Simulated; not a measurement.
# Electron transmission: linear In chain; one bond stretched by 0.5 Å

The transmission of a linear In chain; one bond stretched by 0.5 Å, at zero bias (PBE). The grey steps count the channels that the perfect lead has open at each energy, the most that could pass. Spin–orbit coupling is left out. Both spins are treated alike.

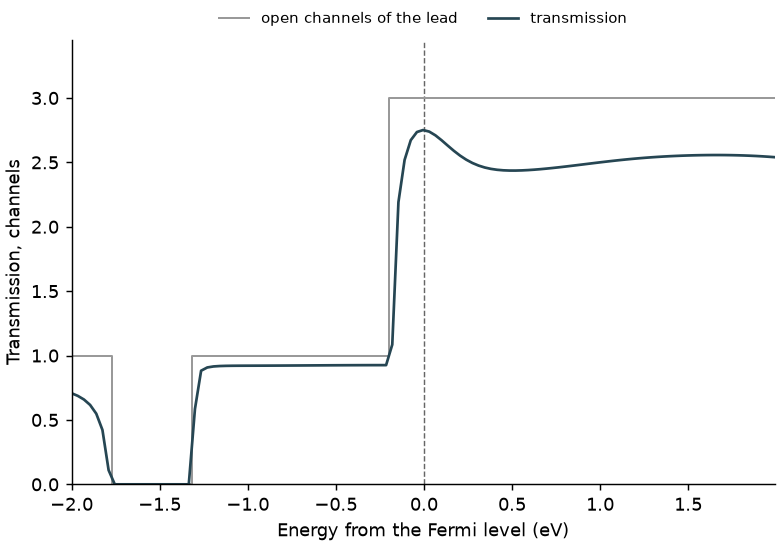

At the Fermi level the lead offers three channels for each spin, of which 2.75 get through. That makes a conductance of 2.75 G₀ (G₀ = 2e²/h). The leads are straight, evenly spaced chains, which a free chain of such atoms needn't be.

Unless a measurement is named, the values are calculated.

Run time: 45 s on 4 threads of Arm Neoverse V1, shared host (SCF and transmission, PBE, In, 14 atoms, k-mesh 1×1×3, cutoff 420 eV).
